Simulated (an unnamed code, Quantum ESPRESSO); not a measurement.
## RuAl (001), B2: biaxial strain and the free axis

A thin film takes the in-plane lattice of its substrate and is free along the normal. How do the free axis and the stress follow the misfit? The strained cell has c along the film normal; unstrained it is a = 2.9755 Å, b = 2.9755 Å, c = 2.9755 Å, α = 90.00°, β = 90.00°, γ = 90.00°, with 2 atoms.

Calculated with Quantum ESPRESSO 7.5, PBEsol, GBRV 1.5 ultrasoft potentials, cutoff 680 eV, Fermi–Dirac smearing 0.05 eV, k-mesh 15×15×15, no spin polarisation, no spin-orbit coupling.

Relaxed positions at 0 %:

```csv
atom,x,y,z
Ru,0.5000,0.5000,0.5000
Al,0.0000,0.0000,0.0000
```

```
ε∥ (%)   a (Å)   c (Å)  ε⊥ (%)  σ (GPa, tension positive)
    −3  2.8862  3.0663   3.052                     −11.53
    −1  2.9457  3.0039   0.954                      −3.63
     0  2.9755  2.9755   0.000                       0.01
     1  3.0052  2.9484  −0.908                       3.42
     2  3.0350  2.9233  −1.755                       6.65
     3  3.0648  2.8999  −2.541                       9.71
```

**Question.** A film of this kind shows the reflection with d = c/2 at 2θ = 61.031° (Cu Kα1, λ = 1.5406 Å). What are its in-plane strain and stress?

Least squares with y = y0 + y1 ε + y2 ε² (ε in %) gives ε⊥ = −0.004 + (−0.9322) ε + (0.0288) ε² and σ = 0.00 + (3.537) ε + (−0.101) ε² GPa. The linear terms put the ratio of free to applied strain at −0.932 and the biaxial modulus at 354 GPa.

Bragg's law gives c = 2λ/(2 sin θ) = 3.0340 Å, so ε⊥ = 1.968 %. Solving the quadratic for the root near zero gives ε∥ = −1.99 % and σ = −7.45 GPa. The run was made at −2 % and its stress is −7.48 GPa.

For a cubic crystal strained in (001), ε⊥/ε∥ = −R with R = 2C12/C11, the modulus is C11 + C12 − 2C12²/C11 = C11(1 + R/2 − R²/2), so C11 = 343 GPa and C12 = 160 GPa.

The negative ε² term means that the crystal stiffens in compression and softens in tension.

The same fit over all rows at other levels or in other programs gives the strain ratio = −0.959 with PBEsol (unnamed code).

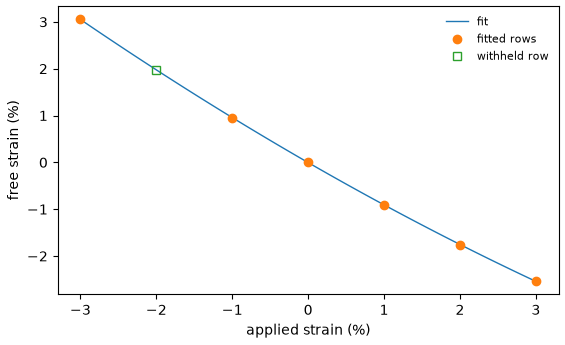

The fitted law, the rows behind it and the withheld row.

Wall times in the study that this comes from, which may hold more runs than are used here (cell relaxation, PBEsol, AlRu, 2 atoms), on shared hosts:

| program | k-mesh | cutoff | hardware | runs | wall time |
| --- | --- | --- | --- | --- | --- |
| unnamed code | 15×15×15 | 600 eV | 4 threads of Intel Xeon 6975P-C (Granite Rapids) | 2 | 3.5 to 4.1 s each |
| unnamed code | 15×15×14 | 600 eV | 4 threads of Intel Xeon 6975P-C (Granite Rapids) | 3 | 6.4 to 7.3 s each |
| unnamed code | 14×14×15 | 600 eV | 4 threads of Intel Xeon 6975P-C (Granite Rapids) | 3 | 7 to 8.4 s each |

[Logs are printed without paths, hosts, clocks, repeated set-up lines and the standing remarks that a program may print on its own settings, such as how far it seeks lower states.]
